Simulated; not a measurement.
# Photoemission of Si(111) with OH on 25 % of the top atoms and H on the rest

What would XPS and angle-resolved spectra of Si(111) with OH on 25 % of the top atoms and H on the rest look like?

Main program and level: unnamed code; DFT, PBE, plane-wave PAW, scalar-relativistic; PAW set soft_1.

### Step 1. The starting structure

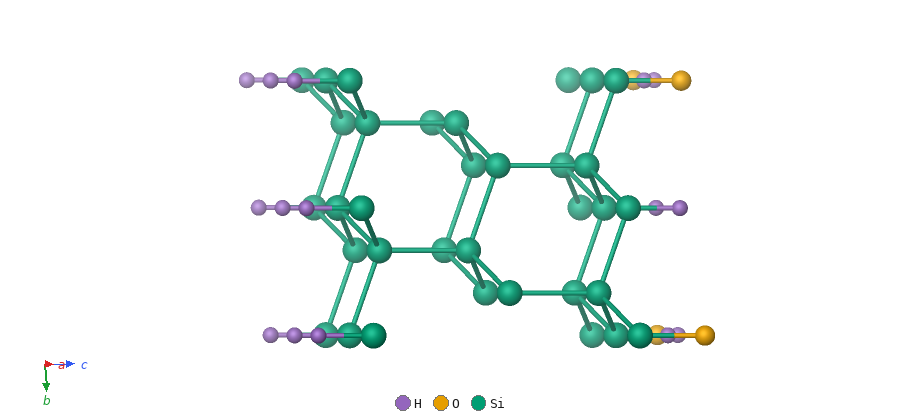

The cell as given, from the side, with the c axis across the page (hydrogen purple, oxygen orange, silicon teal). Some periodic images of atoms are drawn too.

The cell holds 33 atoms: 8 H, 1 O and 24 Si. Cell: a = 7.679 Å, b = 7.679 Å, c = 24.634 Å, α = 90.0°, β = 90.0°, γ = 60.0°. It derives from Si. How the cell was made: terminated face; group: OH; share of top atoms: 0.25; rest: H; oxygen in back bonds: 0; lower face: H. Regions: ad, 5 atoms (1 O and 4 H); L1, 4 atoms (4 Si); L2, 4 atoms (4 Si); L3, 4 atoms (4 Si); mid, 4 atoms (4 Si); rest, 12 atoms (8 Si and 4 H). Vacuum lies along c.

### Step 2. Relaxation

The cut or typed positions aren't at rest, and spectra shift with geometry, so the relaxation comes first. 12 atoms are held to stand for the bulk. A dipole correction cancels the field between unlike faces.

The input, input.yaml:

```yaml
crystal:
  lattice:
    - [7.6791796437, 0.0, 0.0]
    - [3.8395898218, 6.6503646517, 0.0]
    - [0.0, 0.0, 24.6337769138]
  atoms:
    - { symbol: H, position: [0.114595574, 0.0, 0.715837323] }
    - { symbol: O, position: [0.0, 0.0, 0.699599455] }
    - { symbol: H, position: [0.5, 0.0, 0.685391322] }
    - { symbol: H, position: [0.0, 0.5, 0.685391322] }
    - { symbol: H, position: [0.5, 0.5, 0.685391322] }
    - { symbol: Si, position: [0.0, 0.0, 0.629776626] }
    - { symbol: Si, position: [0.5, 0.0, 0.629776626] }
    - { symbol: Si, position: [0.0, 0.5, 0.629776626] }
    - { symbol: Si, position: [0.5, 0.5, 0.629776626] }
    - { symbol: Si, position: [0.833333333, 0.333333333, 0.597960434] }
    - { symbol: Si, position: [0.333333333, 0.333333333, 0.597960434] }
    - { symbol: Si, position: [0.833333333, 0.833333333, 0.597960434] }
    - { symbol: Si, position: [0.333333333, 0.833333333, 0.597960434] }
    - { symbol: Si, position: [0.833333333, 0.333333333, 0.502511856] }
    - { symbol: Si, position: [0.333333333, 0.333333333, 0.502511856] }
    - { symbol: Si, position: [0.833333333, 0.833333333, 0.502511856] }
    - { symbol: Si, position: [0.333333333, 0.833333333, 0.502511856] }
    - { symbol: Si, position: [0.166666667, 0.166666667, 0.470695663] }
    - { symbol: Si, position: [0.666666667, 0.166666667, 0.470695663] }
    - { symbol: Si, position: [0.166666667, 0.666666667, 0.470695663] }
    - { symbol: Si, position: [0.666666667, 0.666666667, 0.470695663] }
    - { symbol: Si, position: [0.166666667, 0.166666667, 0.375247085] }
    - { symbol: Si, position: [0.666666667, 0.166666667, 0.375247085] }
    - { symbol: Si, position: [0.166666667, 0.666666667, 0.375247085] }
    - { symbol: Si, position: [0.666666667, 0.666666667, 0.375247085] }
    - { symbol: Si, position: [0.0, 0.0, 0.343430893] }
    - { symbol: Si, position: [0.5, 0.0, 0.343430893] }
    - { symbol: Si, position: [0.0, 0.5, 0.343430893] }
    - { symbol: Si, position: [0.5, 0.5, 0.343430893] }
    - { symbol: H, position: [0.0, 0.0, 0.284162677] }
    - { symbol: H, position: [0.5, 0.0, 0.284162677] }
    - { symbol: H, position: [0.0, 0.5, 0.284162677] }
    - { symbol: H, position: [0.5, 0.5, 0.284162677] }
kpoints:
  mp_grid: { grid: [3, 3, 1] }
scf:
  occupations: { method: fermi_dirac, width: 0.02 }
  n_extra_bands: 23
hamiltonian:
  xc: pbe
  pseudopotentials: { kind: paw, paw: { folder: soft_1 } }
output:
  forces: true
  write_potential: true
  volumetric_format: []
efield:
  axis: 3
  dipole_correction: true
relax:
  f_tol: 0.03
  max_steps: 70
  constraints: [{ sites: [21, 22, 23, 24, 25, 26, 27, 28, 29, 30, 31, 32] }]
```

Run with:

```sh
> dft run input.yaml --threads 4 --pin off --max-ram 11264MiB --backend cpu --events-out ev --progress --plain --runs-dir out
```

Numbers of over 12 decimals in the logs are rounded to 6 here.

The program printed:

```text
scf.n_extra_bands = 23 over 55 filled bands (N_el = 110.0): the run solves 78 bands
Engine: dft, x86_64-unknown-linux-gnu
Pseudopotentials: kind: paw
Pseudopotential: H, paw, valence charge 1, recommended cutoff 420 eV (normal), soft_1/H.paw
Pseudopotential: O, paw, valence charge 6, recommended cutoff 420 eV (normal), soft_1/O.paw
Pseudopotential: Si, paw, valence charge 4, recommended cutoff 420 eV (normal), soft_1/Si.paw
Functional definition: PBE
  parameter kappa = 0.804
  parameter beta = 0.066725
  exchange = pbe_x(kappa = kappa, mu = beta*pi^2/3)
  correlation = pbe_c(beta = beta)
Crystal: 33 atoms, lattice volume = 1258.031 Å³
Basis set: ecut = 420 eV, 24545 PW (Γ), exchange–correlation on 108×108×360 points (8 copies of the dense FFT grid, shifted against one another)
Bands: 78, of which v1, the nominal top of the filled ones, is band 55 counted from 1 (54 counted from 0)
Symmetry: 1 space group operations
Space group: P1 (ITA 1), of the structure as read, at distance tolerance 1.1e-4 Å
k-points: 5 of 9 (time reversal used)
Non-local potential: H, projectors of the file, l = 0: 2, l = 1: 1
Non-local potential: O, projectors of the file, l = 0: 2, l = 1: 2, l = 2: 1
Non-local potential: Si, projectors of the file, l = 0: 2, l = 1: 2, l = 2: 1
PAW form: soft (Blöchl's): semilocal exchange-correlation on the pseudo side does not see the compensation charge
PAW one-centre angular grid: H, 110 points (default); XC on 64 Gauss nodes
PAW one-centre angular grid: O, 110 points (default); XC on 64 Gauss nodes
PAW one-centre angular grid: Si, 110 points (default); XC on 64 Gauss nodes
Initial density: superposition of atomic densities (neutral atoms: chi_scale 0, normalization atom)
Initial wavefunctions: pseudopotential atomic-orbital guess
Functional: x = pbe(κ = 0.804, μ = 0.219515), c = pbe(β = 0.066725)
SCF iter   1: F=—  HF=-15959.407056 eV  |F-HF|=—  |Δ(HF+E_count)|=         —  Δρ=4.43e-2  dr2=2.25e1  ethr=3.10e-3  p=0.000 e·Å  D=8.86e-7 V/Å  ΔV_dip=-0.00 eV  dr2_dipole=1.10e-2  V_vac-E_F(+/−)=6.31/6.31 eV  ⟨swp⟩=11.2  Hψ=2745  notcnv=0  defer=12
efield: sawtooth ramp at fractional position 0.9500 (placed from the atoms, in the widest stretch of the axis that holds none; the zero of the levels goes with the place), width 0.1000; the density the first Hamiltonian is built on has a dipole p = 0.000 e·Å; the dipole correction subtracts the counter field D = 8.86e-7 V/Å, which shifts the + side's vacuum level by -0.00 eV against the − side's; the planar-averaged density in the ramp window peaks in size at 1.9e-6 e/Å³
preconditioner: auto → Resta (q_TF=auto, 1.818 Å⁻¹)  ε∞=2.7  [insulator: Δε(μ)=1.403 eV  Ē_g=8.321 eV  σ=0.020 eV  W_gap=1.00  n_scr=134 (ndim 8)  ℏωp=10.9 eV  f_vac=0.487  D(μ)=0.00/eV (n_scr^D=0)  ε∞_Penn≈2.7  vacuum switching on, ρ_ref=5.0e-3 e/Å³]
SCF iter   2: F=—  HF=-15954.266274 eV  |F-HF|=—  |Δ(HF+E_count)|=    5.14e0  Δρ=2.18e-2  dr2=5.29e0  ethr=3.10e-3  p=-0.072 e·Å  D=-1.04e-2 V/Å  ΔV_dip=0.26 eV  dr2_dipole=1.99e-2  V_vac-E_F(+/−)=5.82/5.56 eV  ⟨swp⟩=3.4  Hψ=960  notcnv=0  defer=87
SCF iter   3: F=—  HF=-15953.195085 eV  |F-HF|=—  |Δ(HF+E_count)|=    1.07e0  Δρ=1.11e-2  dr2=1.66e0  ethr=3.10e-3  p=0.095 e·Å  D=1.37e-2 V/Å  ΔV_dip=-0.34 eV  dr2_dipole=7.68e-2  V_vac-E_F(+/−)=4.43/4.77 eV  ⟨swp⟩=3.2  Hψ=779  notcnv=0  defer=87
SCF iter   4: F=—  HF=-15952.859662 eV  |F-HF|=—  |Δ(HF+E_count)|=   3.35e-1  Δρ=1.71e-3  dr2=1.08e-1  ethr=1.51e-3  p=-0.083 e·Å  D=-1.20e-2 V/Å  ΔV_dip=0.29 eV  dr2_dipole=4.11e-2  V_vac-E_F(+/−)=4.46/4.16 eV  ⟨swp⟩=3.2  Hψ=788  notcnv=0  defer=81
SCF iter   5: F=—  HF=-15952.858210 eV  |F-HF|=—  |Δ(HF+E_count)|=   1.45e-3  Δρ=1.04e-3  dr2=2.46e-2  ethr=9.86e-5  p=0.027 e·Å  D=3.89e-3 V/Å  ΔV_dip=-0.10 eV  dr2_dipole=4.37e-3  V_vac-E_F(+/−)=4.20/4.30 eV  ⟨swp⟩=4.6  Hψ=545  notcnv=0  defer=76
SCF iter   6: F=—  HF=-15952.863422 eV  |F-HF|=—  |Δ(HF+E_count)|=   5.21e-3  Δρ=3.36e-4  dr2=3.12e-3  ethr=2.23e-5  p=0.014 e·Å  D=2.00e-3 V/Å  ΔV_dip=-0.05 eV  dr2_dipole=3.82e-4  V_vac-E_F(+/−)=4.13/4.18 eV  ⟨swp⟩=3.0  Hψ=599  notcnv=0  defer=76
SCF iter   7: F=—  HF=-15952.863914 eV  |F-HF|=—  |Δ(HF+E_count)|=   4.93e-4  Δρ=1.28e-4  dr2=3.87e-4  ethr=2.84e-6  p=0.009 e·Å  D=1.27e-3 V/Å  ΔV_dip=-0.03 eV  dr2_dipole=5.12e-5  V_vac-E_F(+/−)=4.13/4.16 eV  ⟨swp⟩=2.0  Hψ=558  notcnv=0  defer=76
SCF iter   8: F=—  HF=-15952.863969 eV  |F-HF|=—  |Δ(HF+E_count)|=   5.48e-5  Δρ=3.26e-5  dr2=2.37e-5  ethr=3.52e-7  p=0.006 e·Å  D=9.00e-4 V/Å  ΔV_dip=-0.02 eV  dr2_dipole=1.85e-7  V_vac-E_F(+/−)=4.12/4.14 eV  ⟨swp⟩=2.0  Hψ=589  notcnv=0  defer=76
SCF iter   9: F=-15952.863973 eV  HF=-15952.863975 eV  |F-HF|=1.81e-6  |Δ(HF+E_count)|=   5.68e-6  Δρ=1.08e-5  dr2=3.63e-6  ethr=2.05e-8  p=0.006 e·Å  D=9.29e-4 V/Å  ΔV_dip=-0.02 eV  dr2_dipole=1.34e-9  V_vac-E_F(+/−)=4.12/4.14 eV  ⟨swp⟩=13.4  Hψ=3827  notcnv=0
SCF 1 converged in 9 iterations: F = -15952.863973 eV  dr2 = 3.63e-6
  greatest PAW one-centre occupation: 0.864 electrons in one spin orbital (limit 2), on the O atom at site 1 (counted from 0), in its partial waves of l = 0
relax step   1: F+E_penalty+E_count = -15952.86397291 eV  Δ(F+E_penalty+E_count) = +0.000e0 eV  max|allowed force component| = 2.934e0 eV/Å  Δτ_max = 0.0000 Å  (9 SCF iters, dr2 threshold 2.25e-5 eV, accepted)
Initial density: handed on by an earlier stage of this run
Initial wavefunctions: those handed on with the density
iter 1 solved again at ethr=2.72e-4 eV; its pass at ethr=3.10e-3 eV (dr2=2.99e-1 eV) is discarded
SCF iter   1: F=—  HF=-15953.372939 eV  |F-HF|=—  |Δ(HF+E_count)|=         —  Δρ=6.92e-3  dr2=3.07e-1  ethr=2.72e-4  p=0.006 e·Å  D=9.29e-4 V/Å  ΔV_dip=-0.02 eV  dr2_dipole=7.25e-5  V_vac-E_F(+/−)=4.09/4.12 eV  ⟨swp⟩=2.0  Hψ=1758  notcnv=0  defer=74
efield: sawtooth ramp at fractional position 0.9500 (handed on by an earlier solve), width 0.1000; the density the first Hamiltonian is built on has a dipole p = 0.006 e·Å; the dipole correction subtracts the counter field D = 9.29e-4 V/Å, which shifts the + side's vacuum level by -0.02 eV against the − side's; the planar-averaged density in the ramp window peaks in size at 1.9e-6 e/Å³
preconditioner: auto → Resta (q_TF=auto, 1.818 Å⁻¹)  ε∞=2.9  [insulator: Δε(μ)=1.071 eV  Ē_g=7.931 eV  σ=0.020 eV  W_gap=1.00  n_scr=134 (ndim 8)  ℏωp=10.9 eV  f_vac=0.514  D(μ)=0.00/eV (n_scr^D=0)  ε∞_Penn≈2.9  vacuum switching on, ρ_ref=4.6e-3 e/Å³]
[...]
SCF iter   5: F=—  HF=-15953.429844 eV  |F-HF|=—  |Δ(HF+E_count)|=   1.63e-4  Δρ=1.48e-5  dr2=4.58e-6  ethr=1.03e-8  p=0.007 e·Å  D=1.05e-3 V/Å  ΔV_dip=-0.03 eV  dr2_dipole=1.45e-6  V_vac-E_F(+/−)=4.09/4.11 eV  ⟨swp⟩=2.0  Hψ=589  notcnv=0  defer=76
SCF iter   6: F=—  HF=-15953.429844 eV  |F-HF|=—  |Δ(HF+E_count)|=   2.02e-7  Δρ=2.88e-6  dr2=1.95e-7  ethr=4.16e-9  p=0.008 e·Å  D=1.11e-3 V/Å  ΔV_dip=-0.03 eV  dr2_dipole=3.39e-8  V_vac-E_F(+/−)=4.08/4.11 eV  ⟨swp⟩=2.0  Hψ=589  notcnv=0  defer=76
SCF iter   7: F=-15953.429844 eV  HF=-15953.429844 eV  |F-HF|=3.56e-9  |Δ(HF+E_count)|=   1.41e-7  Δρ=9.81e-7  dr2=3.71e-8  ethr=9.09e-11  p=0.008 e·Å  D=1.13e-3 V/Å  ΔV_dip=-0.03 eV  dr2_dipole=3.04e-9  V_vac-E_F(+/−)=4.08/4.11 eV  ⟨swp⟩=11.0  Hψ=2830  notcnv=0
SCF 6 converged in 7 iterations: F = -15953.429844 eV  dr2 = 3.71e-8
relax step   6: F+E_penalty+E_count = -15953.42984443 eV  Δ(F+E_penalty+E_count) = -5.533e-4 eV  max|allowed force component| = 2.437e-2 eV/Å  Δτ_max = 0.0328 Å  (7 SCF iters, accepted)
NSCF: frozen V_eff on 5 k-points
the band table was solved once a step of the walk had ended and its energy, with any forces and stress, was formed, with the checks that follow a solve (2841 applications of the Hamiltonian). They found nothing against the state; the energy, forces and stress were not computed again (output.eigenvalues in the input reference)
WARN: The output density's exchange-correlation potential varies sharply where the density is thin. Do not read a vacuum level from v_tot or v_xc, or from such a field of the output density. On a cell that repeats whose density bears no net charge and no dipole along the vacuum's axis use v_es (v_loc + v_h of the components); under efield.dipole_correction with no amplitude use v_es + v_field, which holds any externa [...]
SCF converged after 7 iterations
Free energy (F): -15953.429844 eV
Harris-Foulkes:  -15953.429844 eV  (|F-HF|=3.56e-9)
Internal energy: -15953.429844 eV  (E = F + TS)
E sigma→0 (E₀):  -15953.429844 eV
Fermi energy:    0.187951 eV
Dipole field:    D = 0.001158 V/Å  (p = 0.008052 e·Å, saw-weighted, corrected)
Work function:   Φ+ = 4.0837 eV   Φ− = 4.1122 eV
Levels:          The Fermi level and band energies are counted from a zero that moves with the ramp; work functions are not
--- Per-component energies (eV) ---
  E_band       = -616.961715
  E_kinetic    = 1251.427480
  E_local      = -29786.134952  (includes V_loc(G=0)·N_el)
  E_nonlocal   = 605.023338
  E_hartree    = 14362.890172
  E_xc         = -1493.913566
  E_vxc        = -1323.610041  (∫ρ·V_xc dr)
  E_paw        = -12446.978699  (= ΣΔE_a)
  E_vpaw       = -89.423589  (= ΣTr[D̂ρ^β])
  E_aug_tail   = -0.006292  (compensation charges beyond the density's cutoff)
  E_efield     = 0.000005  (sawtooth field / dipole correction)
  E_vefield    = 0.002652  (∫n·V_field dr)
  E_ewald      = 11554.262669
  E_smearing   = -0.000000  (= −TS)
  E_closure    = 0.000000  (closes the sum)
  Σ components = -15953.429844   (vs F -15953.429844, Δ=0.00e0)
--- Forces (eV/Å), atoms counted from 1 ---
  atom   1  H     -0.01209817    -0.00161877    -0.02049743
  atom   2  O     -0.00135081     0.00025641     0.02436508
  atom   3  H     -0.00118482     0.00002066     0.00207323
  atom   4  H     -0.00011360    -0.00031998     0.00220937
  atom   5  H      0.00036263     0.00046274     0.00118493
  atom   6  Si     0.01444315     0.00747577     0.00099152
  atom   7  Si    -0.00039046    -0.00107801    -0.00253384
  atom   8  Si    -0.00029724     0.00032923    -0.00330441
  atom   9  Si     0.00086712     0.00125369    -0.00309905
  atom  10  Si    -0.00014419    -0.00475778    -0.00016537
  atom  11  Si     0.00104875     0.00037873     0.00056999
  atom  12  Si    -0.00502498    -0.00227514    -0.00033842
  atom  13  Si    -0.00474281     0.00279999    -0.00144161
  atom  14  Si     0.00104417     0.00090688     0.00144867
  atom  15  Si    -0.00073150     0.00057734     0.00073094
  atom  16  Si     0.00098144     0.00006311     0.00164329
  atom  17  Si     0.00076272     0.00000584     0.00265529
  atom  18  Si    -0.00022896    -0.00025042     0.00115158
  atom  19  Si     0.00002603    -0.00034196     0.00082502
  atom  20  Si    -0.00000125     0.00031470     0.00014908
  atom  21  Si    -0.00038528     0.00011141    -0.00081331
  atom  22  Si     0.00355857     0.00114389    -0.08698054
  atom  23  Si    -0.00145499    -0.00945595    -0.07453382
  atom  24  Si    -0.00853239     0.00029066    -0.07506763
  atom  25  Si     0.01346555     0.00341703    -0.07028761
  atom  26  Si     0.00046429     0.00072079     0.85027735
  atom  27  Si    -0.00088903    -0.00212074     0.84383603
  atom  28  Si    -0.00311544     0.00148885     0.84200743
  atom  29  Si     0.00151039     0.00142448     0.85584739
  atom  30  H      0.00028055    -0.00034901    -0.77298563
  atom  31  H      0.00020577     0.00011716    -0.77376938
  atom  32  H      0.00097807    -0.00091736    -0.77397866
  atom  33  H      0.00069056    -0.00006424    -0.77221244
  max |Σ_I F_I| component: 4.30e-5 eV/Å
--- Band table (eV; the first three rows and the last of 5) ---
  k-point 0: bands = [... 51 lower, -0.8067, -0.7797, -0.3694, -0.3514, 0.7344, 0.7479, 0.7486, 1.1834, ... 19 higher]
  k-point 1: bands = [... 51 lower, -1.6300, -1.4018, -1.2889, -0.7630, 0.8765, 1.4568, 1.5754, 1.6814, ... 19 higher]
  k-point 2: bands = [... 51 lower, -1.6340, -1.4005, -1.2838, -0.7608, 0.8781, 1.4574, 1.5732, 1.6817, ... 19 higher]
  k-point 4: bands = [... 51 lower, -2.0292, -1.6627, -1.5277, -1.5020, 1.7847, 2.1365, 2.1934, 2.2126, ... 19 higher]
--- Relaxed structure (6 steps of the walk, 6 accepted, 0 SCFs on fresh bases) ---
  F+E_penalty+E_count = -15953.42984443 eV   max|allowed force component| = 2.437e-2 eV/Å
  atoms:
    - { symbol: H, position: [0.061878, 0.045864, 0.719542] }
    - { symbol: O, position: [-0.00765575, -0.010448, 0.699729] }
    - { symbol: H, position: [0.497251, 0.000173264, 0.691747] }
    - { symbol: H, position: [0.000765655, 0.496858, 0.691796] }
    - { symbol: H, position: [0.500531, 0.500113, 0.691733] }
    - { symbol: Si, position: [-0.000112897, -0.00158705, 0.631628] }
    - { symbol: Si, position: [0.499222, -0.000378668, 0.630639] }
    - { symbol: Si, position: [0.000157905, 0.498620, 0.630703] }
    - { symbol: Si, position: [0.500549, 0.499630, 0.630698] }
    - { symbol: Si, position: [0.833789, 0.331717, 0.599277] }
    - { symbol: Si, position: [0.333566, 0.333115, 0.599450] }
    - { symbol: Si, position: [0.833217, 0.832531, 0.599850] }
    - { symbol: Si, position: [0.332846, 0.832758, 0.599156] }
    - { symbol: Si, position: [0.833763, 0.332851, 0.503384] }
    - { symbol: Si, position: [0.333540, 0.333180, 0.503576] }
    - { symbol: Si, position: [0.833770, 0.833465, 0.503735] }
    - { symbol: Si, position: [0.333333, 0.833346, 0.503295] }
    - { symbol: Si, position: [0.166929, 0.166639, 0.471011] }
    - { symbol: Si, position: [0.666779, 0.166554, 0.471082] }
    - { symbol: Si, position: [0.166846, 0.666449, 0.471079] }
    - { symbol: Si, position: [0.667099, 0.666598, 0.471107] }
    - { symbol: Si, position: [0.166666667, 0.166667, 0.375247] }
    - { symbol: Si, position: [0.666667, 0.166667, 0.375247] }
    - { symbol: Si, position: [0.166667, 0.666667, 0.375247] }
    - { symbol: Si, position: [0.666667, 0.666667, 0.375247] }
    - { symbol: Si, position: [0.0, 0.0, 0.343431] }
    - { symbol: Si, position: [0.500000, 0.0, 0.343431] }
    - { symbol: Si, position: [-2.7755575615628914e-17, 0.500000, 0.343431] }
    - { symbol: Si, position: [0.500000, 0.500000, 0.343431] }
    - { symbol: H, position: [0.0, 0.0, 0.284162677] }
    - { symbol: H, position: [0.500000, 0.0, 0.284162677] }
    - { symbol: H, position: [-2.7755575615628914e-17, 0.500000, 0.284162677] }
    - { symbol: H, position: [0.500000, 0.500000, 0.284162677] }
```

Run time: 55 s. Hardware: 4 threads of Intel Xeon 6975P-C (Granite Rapids), shared host; peak memory 2.2 GiB; 3.4 min of CPU time.

The steps of the relaxation:

| step | energy less that of the first step (eV) | largest force component (eV/Å) |
| --- | --- | --- |
| 1 | 0.0000 | 2.9336 |
| 2 | -0.4462 | 1.1158 |
| 3 | -0.5392 | 0.7405 |
| 4 | -0.5563 | 0.6648 |
| 5 | -0.5653 | 0.0823 |
| 6 | -0.5659 | 0.0244 |

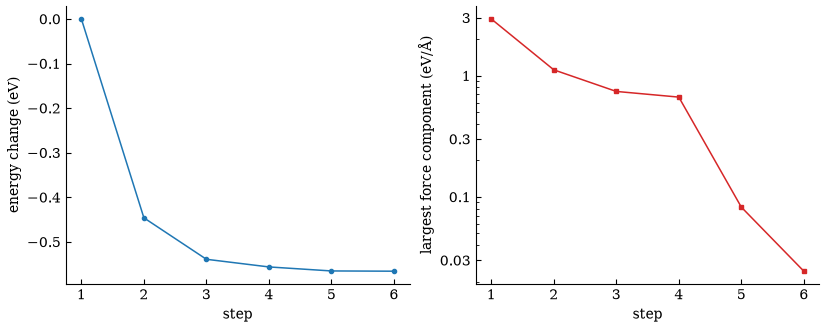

Energy and largest force along the relaxation.

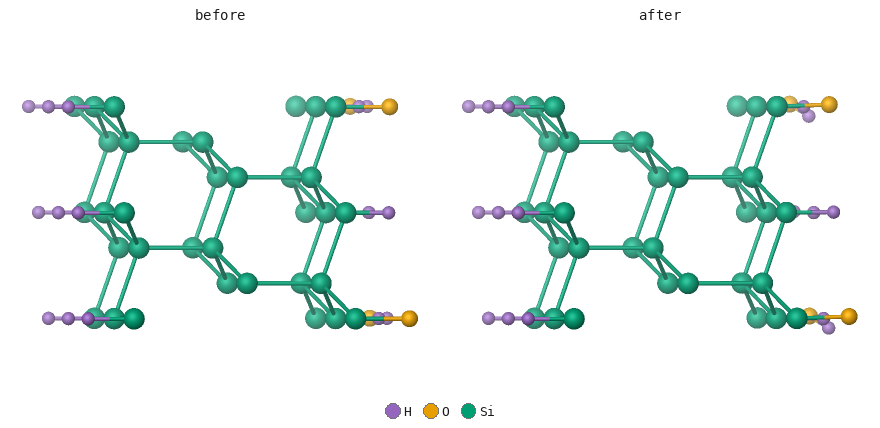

Before and after, at one scale.

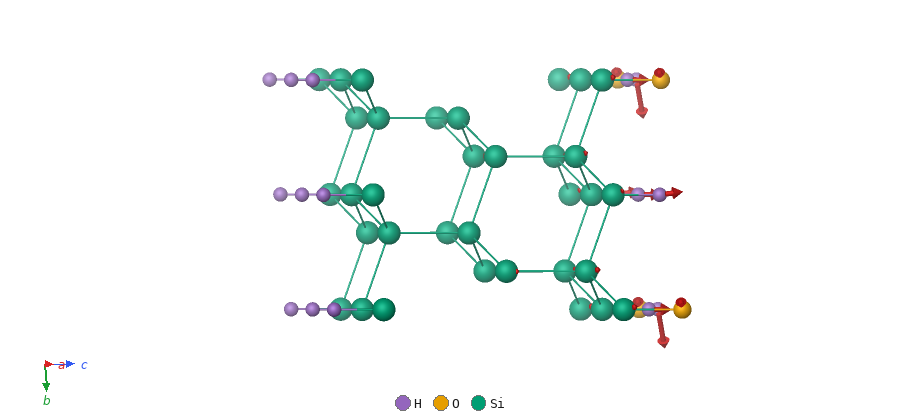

Displacements in the relaxation, exaggerated; the longest in the cell stands for 0.39 Å. Some periodic images of atoms are drawn too.

The atoms that moved most (Å):

| atom | dx | dy | dz | length |
| --- | --- | --- | --- | --- |
| H1 | -0.229 | 0.305 | 0.091 | 0.392 |
| H4 | -0.006 | -0.021 | 0.158 | 0.159 |
| H3 | -0.020 | 0.001 | 0.157 | 0.158 |
| H5 | 0.005 | 0.001 | 0.156 | 0.156 |
| O2 | -0.099 | -0.069 | 0.003 | 0.121 |
| Si6 | -0.007 | -0.011 | 0.046 | 0.047 |
| Si12 | -0.004 | -0.005 | 0.047 | 0.047 |
| Si11 | 0.001 | -0.001 | 0.037 | 0.037 |

This step gave:

* free energy: -15953.4298 eV
* Fermi energy: 0.1880 eV
* symmetry operations: 1
* gap on the k-mesh: 1.086 eV
* ionisation potential, upper face: 4.623 eV
* upper vacuum level less the lowest empty level (Kohn–Sham affinity): 3.538 eV
* ionisation potential, lower face: 4.651 eV

The relaxation ends 17 meV an atom lower, with a largest force component of 0.024 eV/Å on the free atoms.

(Continued in part 2 of 3.)

[Logs are printed without paths, hosts, clocks, repeated set-up lines and the standing remarks that a program may print on its own settings, such as how far it seeks lower states.]

[Hosts, paths, dates, database ids (printed as entryN), source tags and the programs' standing remarks are cut or masked in the printed files.]

[Maps of the electrostatic potential energy from the program leave out the sawtooth potential of an applied field or a dipole correction, so their vacuum need not be flat; work functions include it.]
